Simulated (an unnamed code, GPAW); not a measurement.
**A 6-layer slab of Sr(111): converging a work function**

How do cutoff, mesh, smearing and the dipole layer change the work function of a 6-layer slab of Sr(111)?

Method: unnamed-code plane waves; slab in vacuum with a dipole correction, relaxation, in the first sound run; inputs show where later runs differ, in GPAW 26.7.0 and the unnamed code.

### Step 1. The starting structure

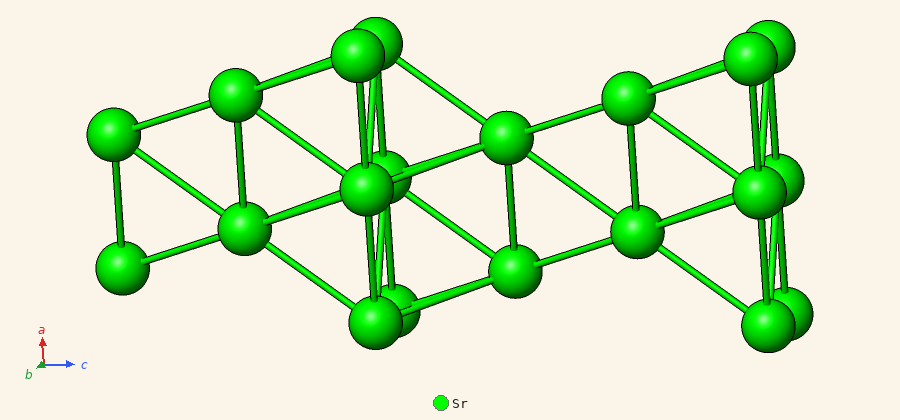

The cell as given, from the side, with the c axis across the page (strontium green). 2×1×1 cells are drawn. Some periodic images of atoms are drawn too.

The cell holds 6 atoms: 6 Sr. Its edges and angles: a = 4.299 Å, b = 4.299 Å, c = 31.551 Å, α = 90.0°, β = 90.0°, γ = 60.0°. Vacuum lies along c.

As a file:

```cif
data_structure
_symmetry_space_group_name_H-M 'P 1'
_symmetry_Int_Tables_number 1
_cell_length_a 4.2992
_cell_length_b 4.2992
_cell_length_c 31.5514
_cell_angle_alpha 90.000
_cell_angle_beta 90.000
_cell_angle_gamma 60.000
_cell_volume 505.04
loop_
_atom_site_label
_atom_site_type_symbol
_atom_site_fract_x
_atom_site_fract_y
_atom_site_fract_z
_atom_site_occupancy
Sr1 Sr 0.33333 0.33333 0.22186 1
Sr2 Sr 0.66667 0.66667 0.33312 1
Sr3 Sr 0.00000 0.00000 0.44437 1
Sr4 Sr 0.33333 0.33333 0.55563 1
Sr5 Sr 0.66667 0.66667 0.66688 1
Sr6 Sr 0.00000 0.00000 0.77814 1
```

### Step 2. Relaxation

The atoms are relaxed first, since the surface dipole, and with it the work function, follows the positions of the outer layers. The lowest 3 atoms are held at bulk positions and keep their forces.

Input file input.yaml:

```yaml
crystal:
  lattice:
    - [4.2992092296, 0.0, 0.0]
    - [2.1496046148, 3.723224409, 0.0]
    - [0.0, 0.0, 31.5514481834]
  atoms:
    - { symbol: Sr, position: [0.3333333333, 0.3333333333, 0.2218598639] }
    - { symbol: Sr, position: [0.6666666667, 0.6666666667, 0.3331159183] }
    - { symbol: Sr, position: [0.0, 0.0, 0.4443719728] }
    - { symbol: Sr, position: [0.3333333333, 0.3333333333, 0.5556280272] }
    - { symbol: Sr, position: [0.6666666667, 0.6666666667, 0.6668840817] }
    - { symbol: Sr, position: [0.0, 0.0, 0.7781401361] }
kpoints:
  mp_grid: { grid: [9, 9, 1] }
hamiltonian:
  xc: pbe
scf:
  occupations: { method: fermi_dirac, width: 0.1 }
efield:
  axis: 3
  dipole_correction: true
  ramp_width: 0.05
relax:
  f_tol: 0.02
  max_steps: 60
  constraints: [{ sites: [0, 1, 2] }]
output:
  write_potential: true
  write_density: true
  volumetric_format: npy
```

Started as:

```sh
dft run input.yaml --threads 4 --pin off --max-ram 8192MiB --backend cpu --events-out ev --progress --plain --runs-dir out
```

Numbers of over 12 decimals in the logs are rounded to 6 here.

Output:

```text
Engine: dft, aarch64-unknown-linux-gnu
Pseudopotentials: kind: paw
Pseudopotential: Sr, paw, valence charge 10, recommended cutoff 420 eV (normal), Sr.paw
Functional definition: PBE
  parameter kappa = 0.804
  parameter beta = 0.066725
  exchange = pbe_x(kappa = kappa, mu = beta*pi^2/3)
  correlation = pbe_c(beta = beta)
Crystal: 6 atoms, lattice volume = 505.042 Å³
Basis set: ecut = 420 eV, 9795 PW (Γ), exchange–correlation on 60×60×432 points (8 copies of the dense FFT grid, shifted against one another)
Bands: 36, of which v1, the nominal top of the filled ones, is band 30 counted from 1 (29 counted from 0)
Symmetry: 6 space group operations
k-points: 12 of 81 (time reversal used)
Non-local potential: Sr, projectors of the file, l = 0: 3, l = 1: 2, l = 2: 2
PAW form: soft (Blöchl's): semilocal exchange-correlation on the pseudo side does not see the compensation charge
PAW one-centre angular grid: Sr, 110 points (default); XC on 64 Gauss nodes
Initial density: superposition of atomic densities (neutral atoms: chi_scale 0, normalization atom), corrected by the library's trained network
Initial wavefunctions: pseudopotential atomic-orbital guess
Functional: x = pbe(κ = 0.804, μ = 0.219515), c = pbe(β = 0.066725)
SCF iter   1: F=—  HF=-21264.835110 eV  |F-HF|=—  |Δ(HF+E_count)|=         —  Δρ=2.76e-3  dr2=3.57e0  ethr=1.77e-3  p=0.000 e·Å  D=4.33e-14 V/Å  ΔV_dip=-0.00 eV  dr2_dipole=2.97e-9  V_vac-E_F(+/−)=2.57/2.57 eV  ⟨swp⟩=14.6  Hψ=6084  notcnv=0
efield: sawtooth ramp at fractional position 0.9750 (placed from the atoms, in the widest stretch of the axis that holds none; the zero of the levels goes with the place), width 0.0500; the density the first Hamiltonian is built on has a dipole p = 0.000 e·Å; the dipole correction subtracts the counter field D = 4.33e-14 V/Å, which shifts the + side's vacuum level by -0.00 eV against the − side's; the planar-averaged density in the ramp window peaks in size at 4.5e-5 e/Å³
automatic band count: the SCF goes on with 42 bands, as 36 were too few: the levels above may hold too much charge
preconditioner: auto → LDOS  [metal: Δε(μ)=0.041 eV  Ē_g=2.205 eV  σ=0.100 eV  W_gap=0.10  n_scr=72 (ndim 8)  ℏωp=5.7 eV  f_vac=0.287  D(μ)=8.76/eV (n_scr^D=46)  β→1.0]
SCF iter   2: F=—  HF=-21264.764707 eV  |F-HF|=—  |Δ(HF+E_count)|=   7.04e-2  Δρ=7.97e-4  dr2=9.59e-3  ethr=1.77e-3  p=-0.000 e·Å  D=-4.49e-7 V/Å  ΔV_dip=0.00 eV  dr2_dipole=7.67e-10  V_vac-E_F(+/−)=2.70/2.70 eV  ⟨swp⟩=1.9  Hψ=619  notcnv=0
SCF iter   3: F=—  HF=-21264.765273 eV  |F-HF|=—  |Δ(HF+E_count)|=   5.66e-4  Δρ=4.29e-4  dr2=5.00e-3  ethr=1.60e-5  p=-0.000 e·Å  D=-2.64e-7 V/Å  ΔV_dip=0.00 eV  dr2_dipole=5.82e-12  V_vac-E_F(+/−)=2.70/2.70 eV  ⟨swp⟩=2.3  Hψ=965  notcnv=0
SCF iter   4: F=—  HF=-21264.765070 eV  |F-HF|=—  |Δ(HF+E_count)|=   2.02e-4  Δρ=8.12e-5  dr2=6.47e-4  ethr=8.33e-6  p=-0.000 e·Å  D=-1.57e-7 V/Å  ΔV_dip=0.00 eV  dr2_dipole=3.10e-11  V_vac-E_F(+/−)=2.71/2.71 eV  ⟨swp⟩=1.1  Hψ=528  notcnv=0
SCF iter   5: F=—  HF=-21264.765097 eV  |F-HF|=—  |Δ(HF+E_count)|=   2.65e-5  Δρ=2.94e-5  dr2=2.24e-5  ethr=1.08e-6  p=0.000 e·Å  D=1.88e-7 V/Å  ΔV_dip=-0.00 eV  dr2_dipole=6.27e-13  V_vac-E_F(+/−)=2.71/2.71 eV  ⟨swp⟩=1.1  Hψ=505  notcnv=0
SCF iter   6: F=-21264.765100 eV  HF=-21264.765102 eV  |F-HF|=1.89e-6  |Δ(HF+E_count)|=   5.16e-6  Δρ=1.47e-5  dr2=2.55e-6  ethr=1.67e-8  p=0.000 e·Å  D=4.30e-8 V/Å  ΔV_dip=-0.00 eV  dr2_dipole=1.97e-12  V_vac-E_F(+/−)=2.71/2.71 eV  ⟨swp⟩=13.6  Hψ=5259  notcnv=0
WARN: efield: at this solve's end the planar-averaged density reaches 4.18e-5 e/Å³ inside the ramp window [0.9433, 0.0567] (bound 1e-5 e/Å³); the window's nearer edge stands 5.21 Å from this solve's nearest atom along the axis. Its work functions, free energy, forces, stress, dipole, levels and responses can be off, and this figure does not tell by how much. A short vacuum, a low `basis.ecutwfc` or `basis.ecutrho_ratio` and negative occupations (`scf.occupations.method`) can put density there. See the manual's quickstart, § The vacuum guard
SCF 1 converged in 6 iterations: F = -21264.765100 eV  dr2 = 2.55e-6
  greatest PAW one-centre occupation: 0.988 electrons in one spin orbital (limit 2), on the Sr atom at site 0 (counted from 0), in its partial waves of l = 0
relax step   1: F+E_penalty+E_count = -21264.76510011 eV  Δ(F+E_penalty+E_count) = +0.000e0 eV  max|allowed force component| = 7.674e-2 eV/Å  Δτ_max = 0.0000 Å  (6 SCF iters, dr2 threshold 1.00e-5 eV, accepted)
Bands: 42, of which v1, the nominal top of the filled ones, is band 30 counted from 1 (29 counted from 0)
Initial density: handed on by an earlier stage of this run
Initial wavefunctions: those handed on with the density
iter 1 solved again at ethr=5.66e-5 eV; its pass at ethr=3.10e-3 eV (dr2=3.40e-2 eV) is discarded
SCF iter   1: F=—  HF=-21264.769400 eV  |F-HF|=—  |Δ(HF+E_count)|=         —  Δρ=4.52e-4  dr2=2.01e-2  ethr=5.66e-5  p=0.000 e·Å  D=4.09e-8 V/Å  ΔV_dip=-0.00 eV  dr2_dipole=5.16e-7  V_vac-E_F(+/−)=2.71/2.71 eV  ⟨swp⟩=2.2  Hψ=1656  notcnv=0
efield: sawtooth ramp at fractional position 0.9750 (handed on by an earlier solve), width 0.0500; the density the first Hamiltonian is built on has a dipole p = 0.000 e·Å; the dipole correction subtracts the counter field D = 4.09e-8 V/Å, which shifts the + side's vacuum level by -0.00 eV against the − side's; the planar-averaged density in the ramp window peaks in size at 4.2e-5 e/Å³
preconditioner: auto → LDOS  [metal: Δε(μ)=0.027 eV  Ē_g=2.217 eV  σ=0.100 eV  W_gap=0.07  n_scr=72 (ndim 8)  ℏωp=5.7 eV  f_vac=0.292  D(μ)=8.45/eV (n_scr^D=46)  β→1.0]
SCF iter   2: F=—  HF=-21264.768526 eV  |F-HF|=—  |Δ(HF+E_count)|=   8.75e-4  Δρ=1.42e-4  dr2=4.81e-4  ethr=3.35e-5  p=0.003 e·Å  D=1.03e-3 V/Å  ΔV_dip=-0.03 eV  dr2_dipole=2.02e-4  V_vac-E_F(+/−)=2.67/2.71 eV  ⟨swp⟩=1.2  Hψ=506  notcnv=0
SCF iter   3: F=—  HF=-21264.768566 eV  |F-HF|=—  |Δ(HF+E_count)|=   4.05e-5  Δρ=5.35e-5  dr2=7.17e-5  ethr=8.01e-7  p=0.002 e·Å  D=6.36e-4 V/Å  ΔV_dip=-0.02 eV  dr2_dipole=2.41e-5  V_vac-E_F(+/−)=2.69/2.71 eV  ⟨swp⟩=2.0  Hψ=833  notcnv=0
SCF iter   4: F=—  HF=-21264.768155 eV  |F-HF|=—  |Δ(HF+E_count)|=   4.12e-4  Δρ=2.21e-5  dr2=6.63e-6  ethr=1.19e-7  p=0.001 e·Å  D=5.23e-4 V/Å  ΔV_dip=-0.02 eV  dr2_dipole=1.28e-6  V_vac-E_F(+/−)=2.69/2.71 eV  ⟨swp⟩=2.0  Hψ=817  notcnv=0
SCF iter   5: F=—  HF=-21264.768155 eV  |F-HF|=—  |Δ(HF+E_count)|=   1.14e-7  Δρ=4.87e-6  dr2=4.01e-7  ethr=1.10e-8  p=0.001 e·Å  D=4.19e-4 V/Å  ΔV_dip=-0.01 eV  dr2_dipole=3.48e-9  V_vac-E_F(+/−)=2.69/2.71 eV  ⟨swp⟩=2.0  Hψ=833  notcnv=0
[...]
SCF 2 converged in 6 iterations: F = -21264.768155 eV  dr2 = 5.93e-8
  greatest PAW one-centre occupation: 0.988 electrons in one spin orbital (limit 2), on the Sr atom at site 5 (counted from 0), in its partial waves of l = 0
relax step   2: F+E_penalty+E_count = -21264.76815457 eV  Δ(F+E_penalty+E_count) = -3.054e-3 eV  max|allowed force component| = 5.047e-2 eV/Å  Δτ_max = 0.0633 Å  (6 SCF iters, accepted)
SCF iter   1: F=—  HF=-21264.766793 eV  |F-HF|=—  |Δ(HF+E_count)|=         —  Δρ=9.70e-4  dr2=2.56e-1  ethr=1.36e-3  p=0.001 e·Å  D=3.73e-4 V/Å  ΔV_dip=-0.01 eV  dr2_dipole=2.20e-1  V_vac-E_F(+/−)=2.70/2.71 eV  ⟨swp⟩=6.4  Hψ=1361  notcnv=0
efield: sawtooth ramp at fractional position 0.9750 (handed on by an earlier solve), width 0.0500; the density the first Hamiltonian is built on has a dipole p = 0.001 e·Å; the dipole correction subtracts the counter field D = 3.73e-4 V/Å, which shifts the + side's vacuum level by -0.01 eV against the − side's; the planar-averaged density in the ramp window peaks in size at 4.2e-5 e/Å³
preconditioner: auto → LDOS  [metal: Δε(μ)=0.040 eV  Ē_g=2.223 eV  σ=0.100 eV  W_gap=0.10  n_scr=72 (ndim 8)  ℏωp=5.7 eV  f_vac=0.297  D(μ)=8.28/eV (n_scr^D=34)  β→1.0]
SCF iter   2: F=—  HF=-21264.774846 eV  |F-HF|=—  |Δ(HF+E_count)|=   8.05e-3  Δρ=7.45e-4  dr2=3.35e-1  ethr=4.27e-4  p=0.013 e·Å  D=4.50e-3 V/Å  ΔV_dip=-0.14 eV  dr2_dipole=3.79e-1  V_vac-E_F(+/−)=2.58/2.72 eV  ⟨swp⟩=2.6  Hψ=627  notcnv=0
SCF iter   3: F=—  HF=-21264.771112 eV  |F-HF|=—  |Δ(HF+E_count)|=   3.73e-3  Δρ=3.14e-4  dr2=5.44e-2  ethr=4.27e-4  p=0.006 e·Å  D=2.31e-3 V/Å  ΔV_dip=-0.07 eV  dr2_dipole=5.83e-2  V_vac-E_F(+/−)=2.64/2.71 eV  ⟨swp⟩=1.0  Hψ=504  notcnv=0
SCF iter   4: F=—  HF=-21264.771019 eV  |F-HF|=—  |Δ(HF+E_count)|=   9.34e-5  Δρ=2.29e-4  dr2=2.95e-2  ethr=9.06e-5  p=0.002 e·Å  D=6.97e-4 V/Å  ΔV_dip=-0.02 eV  dr2_dipole=3.11e-2  V_vac-E_F(+/−)=2.68/2.70 eV  ⟨swp⟩=1.0  Hψ=504  notcnv=0
SCF iter   5: F=—  HF=-21264.770783 eV  |F-HF|=—  |Δ(HF+E_count)|=   2.36e-4  Δρ=1.26e-4  dr2=9.95e-3  ethr=4.92e-5  p=0.002 e·Å  D=8.96e-4 V/Å  ΔV_dip=-0.03 eV  dr2_dipole=1.04e-2  V_vac-E_F(+/−)=2.67/2.70 eV  ⟨swp⟩=1.0  Hψ=504  notcnv=0
SCF iter   6: F=—  HF=-21264.770664 eV  |F-HF|=—  |Δ(HF+E_count)|=   1.19e-4  Δρ=3.57e-5  dr2=7.22e-4  ethr=1.66e-5  p=0.003 e·Å  D=1.05e-3 V/Å  ΔV_dip=-0.03 eV  dr2_dipole=7.30e-4  V_vac-E_F(+/−)=2.67/2.70 eV  ⟨swp⟩=1.0  Hψ=504  notcnv=0
SCF iter   7: F=—  HF=-21264.770662 eV  |F-HF|=—  |Δ(HF+E_count)|=   1.61e-6  Δρ=5.38e-6  dr2=3.85e-6  ethr=1.20e-6  p=0.003 e·Å  D=1.03e-3 V/Å  ΔV_dip=-0.03 eV  dr2_dipole=3.73e-6  V_vac-E_F(+/−)=2.67/2.70 eV  ⟨swp⟩=1.0  Hψ=504  notcnv=0
SCF iter   8: F=—  HF=-21264.770294 eV  |F-HF|=—  |Δ(HF+E_count)|=   3.68e-4  Δρ=3.03e-6  dr2=3.26e-6  ethr=6.41e-9  p=0.003 e·Å  D=1.02e-3 V/Å  ΔV_dip=-0.03 eV  dr2_dipole=3.33e-6  V_vac-E_F(+/−)=2.67/2.70 eV  ⟨swp⟩=2.2  Hψ=637  notcnv=0
SCF iter   9: F=-21264.770294 eV  HF=-21264.770294 eV  |F-HF|=1.26e-8  |Δ(HF+E_count)|=   2.64e-8  Δρ=6.95e-7  dr2=7.19e-9  ethr=1.67e-10  p=0.003 e·Å  D=1.01e-3 V/Å  ΔV_dip=-0.03 eV  dr2_dipole=4.97e-9  V_vac-E_F(+/−)=2.67/2.70 eV  ⟨swp⟩=10.2  Hψ=3982  notcnv=0
WARN: efield: at this solve's end the planar-averaged density reaches 4.16e-5 e/Å³ inside the ramp window [0.9433, 0.0567] (bound 1e-5 e/Å³); the window's nearer edge stands 5.21 Å from this solve's nearest atom along the axis. Its work functions, free energy, forces, stress, dipole, levels and responses can be off, and this figure does not tell by how much. A short vacuum, a low `basis.ecutwfc` or `basis.ecutrho_ratio` and negative occupations (`scf.occupations.method`) can put density there. See the manual's quickstart, § The vacuum guard
SCF 3 converged in 9 iterations: F = -21264.770294 eV  dr2 = 7.19e-9
relax step   3: F+E_penalty+E_count = -21264.77029403 eV  Δ(F+E_penalty+E_count) = -2.139e-3 eV  max|allowed force component| = 8.369e-3 eV/Å  Δτ_max = 0.1254 Å  (9 SCF iters, accepted)
NSCF: frozen V_eff on 12 k-points
the band table was solved once a step of the walk had ended and its energy, with any forces and stress, was formed, with the checks that follow a solve (3129 applications of the Hamiltonian). They found nothing against the state; the energy, forces and stress were not computed again (output.eigenvalues in the input reference)
WARN: The output density's exchange-correlation potential varies sharply where the density is thin. Do not read a vacuum level from v_tot or v_xc, or from such a field of the output density. On a cell that repeats whose density bears no net charge and no dipole along the vacuum's axis use v_es (v_loc + v_h of the components); under efield.dipole_correction with no amplitude use v_es + v_field, which holds any externa [...]
SCF converged after 9 iterations
Free energy (F): -21264.770294 eV
Harris-Foulkes:  -21264.770294 eV  (|F-HF|=1.26e-8)
Internal energy: -21264.492958 eV  (E = F + TS)
E sigma→0 (E₀):  -21264.631626 eV
Entropy (-TS):   -0.277336 eV (-46.223 meV/atom)
Fermi energy:    2.468991 eV
Dipole field:    D = 0.000955 V/Å  (p = 0.002666 e·Å, saw-weighted, corrected)
Work function:   Φ+ = 2.6734 eV   Φ− = 2.7036 eV
Levels:          The Fermi level and band energies are counted from a zero that moves with the ramp; work functions are not
Vacuum region:   at the solve's end the planar-averaged density reaches 4.16e-5 e/Å³ inside the ramp window [0.9433, 0.0567] (bound 1e-5 e/Å³)
--- Per-component energies (eV) ---
  E_band       = -978.873519
  E_kinetic    = 1446.768996
  E_local      = -17452.164076  (includes V_loc(G=0)·N_el)
  E_nonlocal   = 1217.359902
  E_hartree    = 7503.601625
  E_xc         = -1026.075587
  E_vxc        = -953.752728  (∫ρ·V_xc dr)
  E_paw        = -16168.311852  (= ΣΔE_a)
  E_vpaw       = -244.295795  (= ΣTr[D̂ρ^β])
  E_aug_tail   = -0.000007  (compensation charges beyond the density's cutoff)
  E_efield     = 0.000001  (sawtooth field / dipole correction)
  E_vefield    = 0.002832  (∫n·V_field dr)
  E_ewald      = 3214.328039
  E_smearing   = -0.277336  (= −TS)
  E_closure    = -0.000000  (closes the sum)
  Σ components = -21264.770294   (vs F -21264.770294, Δ=0.00e0)
--- Forces (eV/Å), atoms counted from 1 ---
  atom   1  Sr    -0.00000000    -0.00000000     0.07805941
  atom   2  Sr     0.00000000    -0.00000000    -0.05234582
  atom   3  Sr    -0.00000000     0.00000000    -0.02799506
  atom   4  Sr    -0.00000000     0.00000000     0.00390669
  atom   5  Sr    -0.00000000     0.00000000    -0.00836897
  atom   6  Sr     0.00000000     0.00000000     0.00673521
  max |Σ_I F_I| component: 8.52e-6 eV/Å
--- Band table (eV; the first three rows and the last of 12) ---
  k-point 0: bands = [... 26 lower, -0.4642, 0.0477, 0.6175, 1.1410, 2.5578, 2.7462, 3.0479, 3.4205, ... 8 higher]
  k-point 1: bands = [... 26 lower, -0.2992, 0.2092, 0.7787, 1.3100, 2.5652, 2.7889, 3.0914, 3.4362, ... 8 higher]
  k-point 2: bands = [... 26 lower, 0.1655, 0.6573, 1.2167, 1.7598, 2.5851, 2.8974, 3.1838, 3.4053, ... 8 higher]
  k-point 11: bands = [... 26 lower, 2.3214, 2.3715, 2.4399, 2.4460, 2.5924, 2.6046, 2.6079, 2.8517, ... 8 higher]
--- Relaxed structure (3 steps of the walk, 3 accepted, 0 SCFs on fresh bases) ---
  F+E_penalty+E_count = -21264.77029403 eV   max|allowed force component| = 8.369e-3 eV/Å
  atoms:
    - { symbol: Sr, position: [0.333333, 0.333333, 0.221860] }
    - { symbol: Sr, position: [0.666667, 0.666667, 0.333116] }
    - { symbol: Sr, position: [0.0, 0.0, 0.444372] }
    - { symbol: Sr, position: [0.333333, 0.333333, 0.554438] }
    - { symbol: Sr, position: [0.666667, 0.666667, 0.664668] }
    - { symbol: Sr, position: [-1.6244112654569376e-18, 0, 0.772159] }
```

Wall time 21 s (4 threads of Arm Neoverse V1, shared host); peak memory 0.84 GiB; 74 s of CPU time.

The steps of the relaxation:

```
step  energy less that of the first step (eV)  largest force component (eV/Å)
   1                                   0.0000                          0.0767
   2                                  -0.0031                          0.0505
   3                                  -0.0052                          0.0084
```

Forces are held to the 6 operations that the run works with; a distortion that breaks them can't arise in this run.

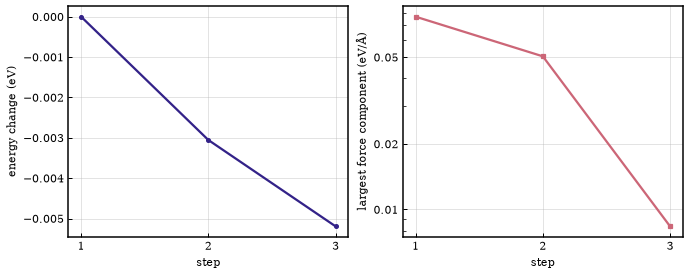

Energy and largest force along the relaxation.

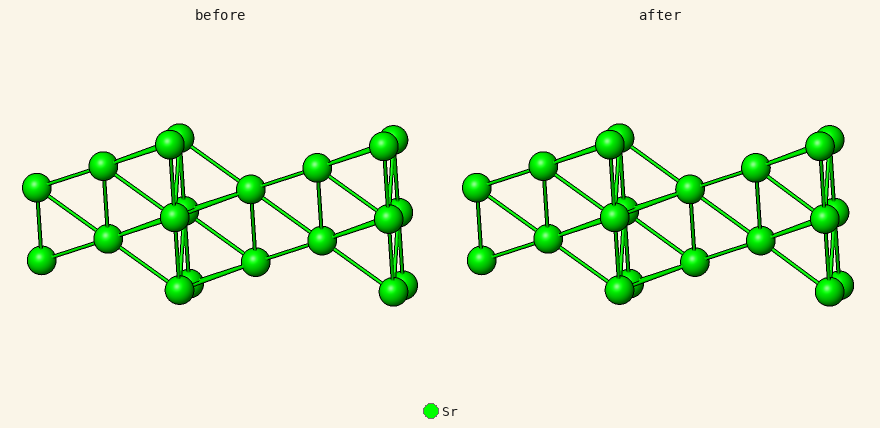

The structure before and after the relaxation, drawn at the same scale.

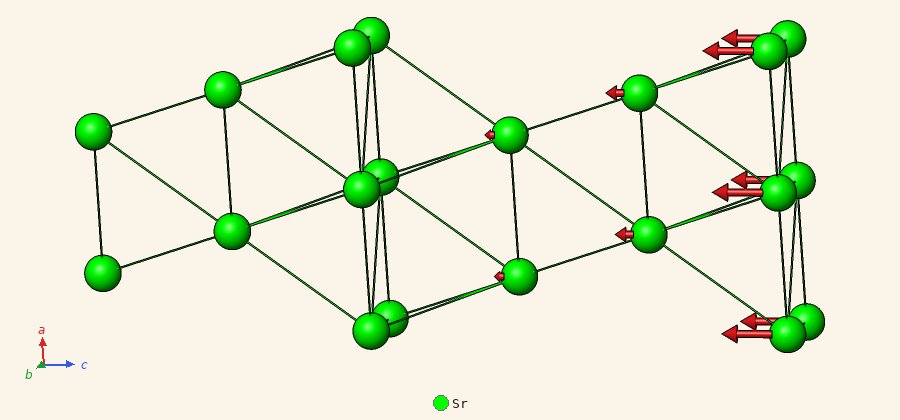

Displacements in the relaxation, exaggerated; the longest in the cell stands for 0.19 Å. 2×1×1 cells are drawn. Some periodic images of atoms are drawn too.

The atoms that moved most (Å):

```
atom     dx     dy      dz  length
 Sr6  0.000  0.000  -0.189   0.189
 Sr5  0.000  0.000  -0.070   0.070
 Sr4  0.000  0.000  -0.038   0.038
```

The relaxed structure:

```xyz
6
Lattice="4.2992 0.0000 0.0000 2.1496 3.7232 0.0000 0.0000 0.0000 31.5514" Properties=species:S:1:pos:R:3
Sr    2.1496    1.2411    7.0000
Sr    4.2992    2.4821   10.5103
Sr    0.0000    0.0000   14.0206
Sr    2.1496    1.2411   17.4933
Sr    4.2992    2.4821   20.9712
Sr    0.0000    0.0000   24.3627
```

This step gave:

| Item | Value |
| --- | --- |
| free energy | -21264.7703 eV |
| smearing term TS | 0.2773 eV |
| symmetry operations | 6 |
| upper work function | 2.673 eV |
| lower work function | 2.704 eV |
| dipole along the normal | 0.002666 e·Å |
| dipole field | 9.55e-4 V/Å |
| vacuum level above | 5.142 eV |
| vacuum level below | 5.173 eV |

[end of part 1 of 3]

[Logs are printed without paths, hosts, clocks, repeated set-up lines and the standing remarks that a program may print on its own settings, such as how far it seeks lower states.]

[Hosts, paths, dates, database ids (printed as entryN), source tags and the programs' standing remarks are cut or masked in the printed files.]
